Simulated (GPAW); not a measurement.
# H₂ in line between two Ta chains: one junction, four ways to compute it

The conductance of H₂ in line between two Ta chains at zero bias, for electrons of each energy, on one geometry (GPAW), by PBE and DZP basis; PBE and SZP basis; PBE and SZ basis; LDA and DZP basis. SZ, SZP and DZP are atomic-orbital bases of growing size. The atoms stand where they were built, without relaxation. Spin–orbit coupling is left out. Both spins are treated alike.

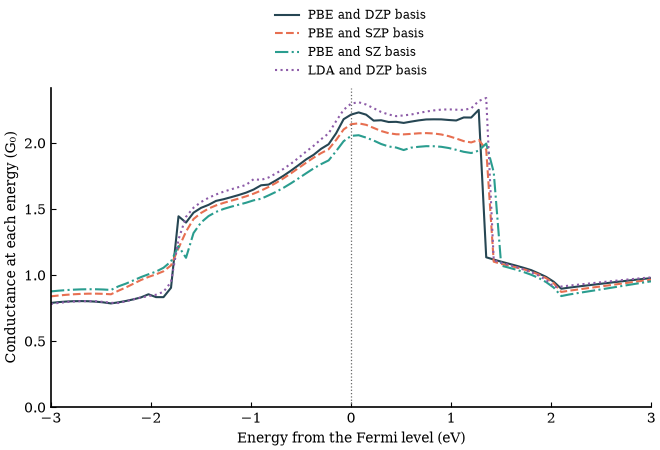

```
              run  conductance at the Fermi level (G₀ = 2e²/h)
PBE and DZP basis                                         2.22
PBE and SZP basis                                         2.14
 PBE and SZ basis                                         2.05
LDA and DZP basis                                         2.30
```

At the Fermi level the conductances lie within 12 % of each other. Over the whole window the curves differ from the first one by 0.12, 0.18 and 0.14 (root mean square). The largest difference from the first one anywhere in the window is 1.2 G₀.

Measured cost of this study's runs, whether or not they are used above (GPAW, transmission, Ta7H, 16 atoms, k-mesh 1×1×3, transverse mesh 1×1), all on 1 thread of AMD EPYC 9R45 (Zen 5), shared host:

| level | basis | wall time |
| --- | --- | --- |
| PBE, LCAO | dzp | 1.7 min |
| PBE, LCAO | szp(dzp) | 70 s |
| PBE, LCAO | sz(dzp) | 54 s |
| LDA, LCAO | dzp | 97 s |
